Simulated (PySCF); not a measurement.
Input file:

```
{"job": {"kind": "uv", "xc": "CAM-B3LYP", "basis": "def2-SVPD", "nstates": 8, "ntriplets": 3}, "charge": 0, "multiplicity": 1}
Br     0.209367    -0.659748     2.861544
Si    -0.065999    -1.293756     0.739979
C     -1.551557    -0.346773     0.040440
C     -1.112568     1.079543    -0.309089
O      0.004195     1.129021    -1.165933
C      1.232242     0.828201    -0.545392
C      1.420440    -0.664760    -0.253548
H     -0.217198    -2.741768     0.775476
H     -1.909463    -0.835284    -0.866138
H     -2.388988    -0.297680     0.736734
H     -1.909646     1.598139    -0.848956
H     -0.900416     1.640951     0.614618
H      1.330757     1.404915     0.387905
H      1.998033     1.175085    -1.244883
H      1.485070    -1.201027    -1.200586
H      2.368133    -0.806114     0.266419
```

Launched as:

```sh
OMP_NUM_THREADS=1 python probes_run.py task.json out
```

Geometry: GFN2-xTB.

The calculation used CAM-B3LYP/def2-SVPD, SCF density, gas phase (PySCF).

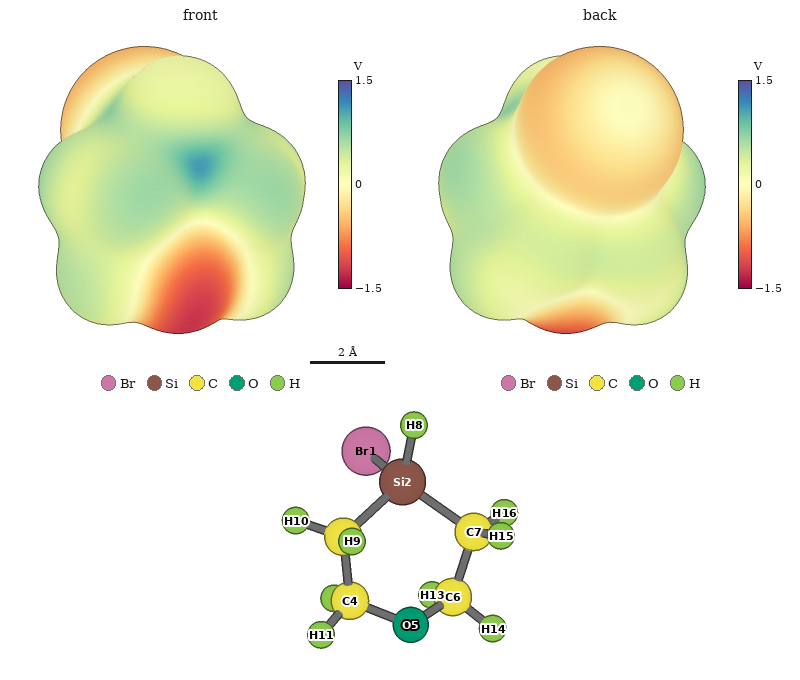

C$_{4}$H$_{9}$BrOSi. The molecular electrostatic potential painted on the density surface at 0.001 e/bohr³, seen from the front and from behind; the colour scale runs from red (negative) to blue (positive). The bare structure is drawn below in the same view.

> Which sites attract a positive test charge, and which a negative one?

A positive charge is drawn to the negative regions and a negative charge to the positive ones. The most negative region (about −1.2 V) lies over O5, the most positive (about +1.0 V) over Si2. O5 is a likely acceptor of a hydrogen bond.

Time and hardware: the TDDFT CAM-B3LYP/def2-SVPD run behind this (16 atoms in its input) needed 81 s of wall time on one thread of Arm Neoverse V2, with a peak memory of 1.1 GiB. The host was shared with other jobs.
